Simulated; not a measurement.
**CH₅ClOSn (SMILES [CH3][SnH]([OH])[Cl]): density, localisation and related maps**

Input file:

```
crystal:
  periodic: [false, false, false]
  atoms:
    - {symbol: C, position_ang: [0.238711, 1.231585, -0.775247]}
    - {symbol: Sn, position_ang: [-0.039557, -0.718955, -0.010965]}
    - {symbol: O, position_ang: [0.421637, -0.593697, 1.886896]}
    - {symbol: Cl, position_ang: [-2.314799, -1.256156, -0.098113]}
    - {symbol: H, position_ang: [-0.076960, 1.271920, -1.816894]}
    - {symbol: H, position_ang: [-0.364123, 1.917869, -0.181976]}
    - {symbol: H, position_ang: [1.290150, 1.507637, -0.697398]}
    - {symbol: H, position_ang: [0.766037, -2.042784, -0.724217]}
    - {symbol: H, position_ang: [0.167203, -1.363519, 2.400913]}
basis:
  gaussian: {orbitals: def2-TZVPP}
hamiltonian: {xc: pbe0, dispersion: d4}
output: {orbitals: {seedname: orbitals}}
```

Launched as:

```sh
dft run in.yaml --threads 4 --pin off --events-out ev --progress --plain --max-ram 10444MiB
```

Geometry: PBE0-D4/def2-TZVP; core potentials replace the inner electrons of Sn.

These are results of RKS PBE0-D4/def2-TZVPP, not measurements.

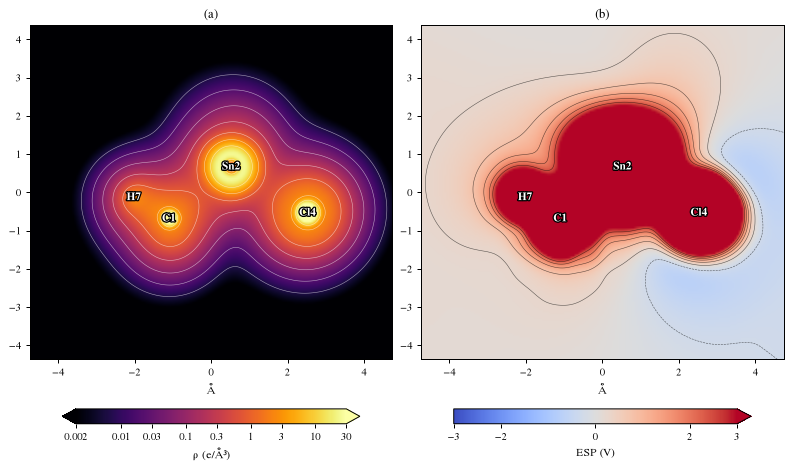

Figure 1. (a) electron density; (b) electrostatic potential on the plane of atoms Sn2, C1 and H7.

> What do the fields say about this system?

- Atoms in the plane: C, Sn, Cl and H.
- C–Sn (2.11 Å): the density is about 0.76 e/Å³ at the midpoint.
- Sn–Cl (2.34 Å): the density is about 0.6 e/Å³ at the midpoint.
- C–H (1.09 Å): ρ is about 2 e/Å³ halfway.
- In this plane, outside the dense part of the molecule, the potential is most negative (−0.7 V) near Cl4.

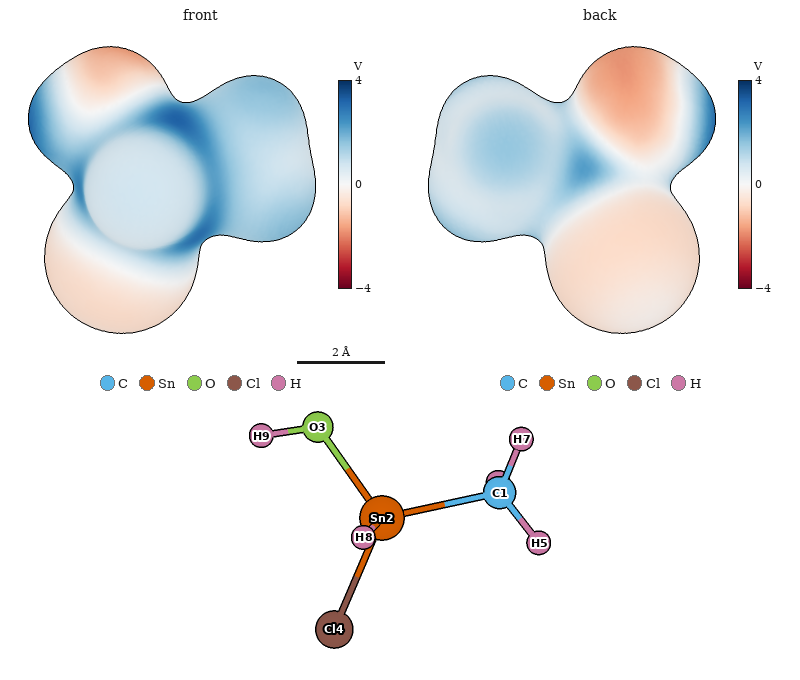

Figure 2. The electrostatic potential painted on the density surface at 0.004 e/bohr³, seen from the front and from behind; the colour scale runs from red (negative) to blue (positive). The bare structure is drawn below in the same view.

> Where is the surface potential most negative and most positive?

The most negative region (about −1.7 V) lies over O3, the most positive (about +3.1 V) over Sn2 and H9. O3 is a likely acceptor of a hydrogen bond.

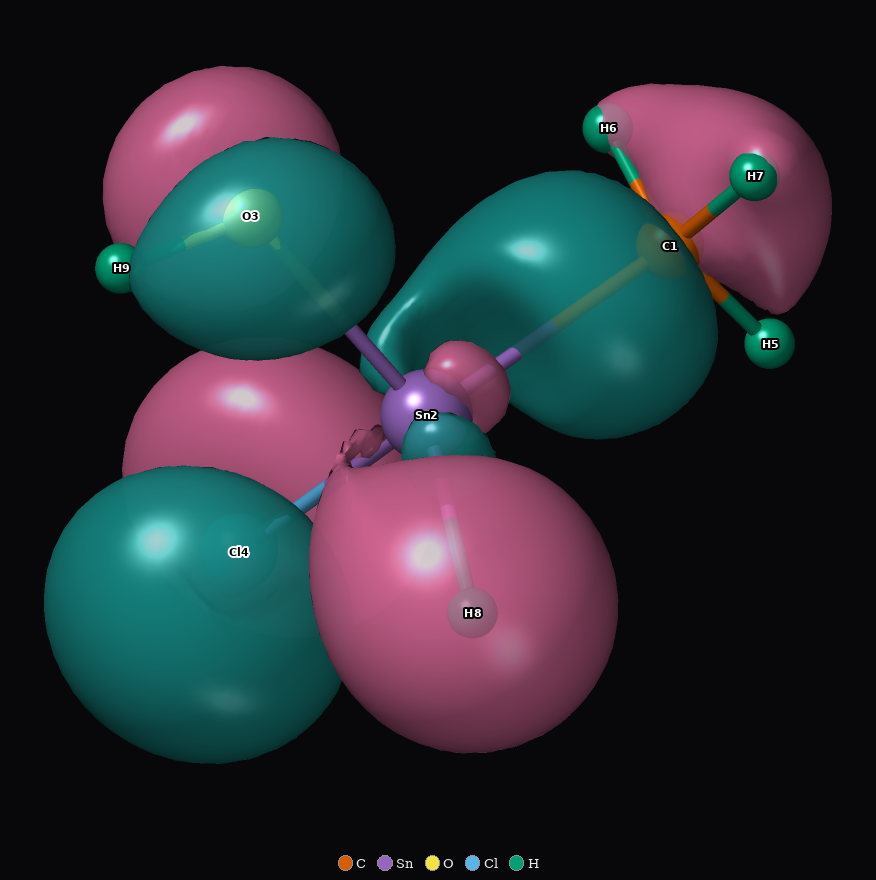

Figure 3. The HOMO at ±0.1 Å⁻³ᐟ² (teal and pink are the two phases), seen at a tilt.

> Describe this orbital and give its energy.

By Hirshfeld shares it lies mainly on Cl4 (about 40 %), O3 (about 20 %), Sn2 (about 15 %), H8 (about 10 %) and C1 (about 10 %). Its energy is −8.43 eV.

Time and hardware: the PBE0-D4/def2-TZVPP single point behind this (9 atoms in its input) took 4.3 s on 4 threads of Arm Neoverse V1. The host was shared, and the program was a development build.
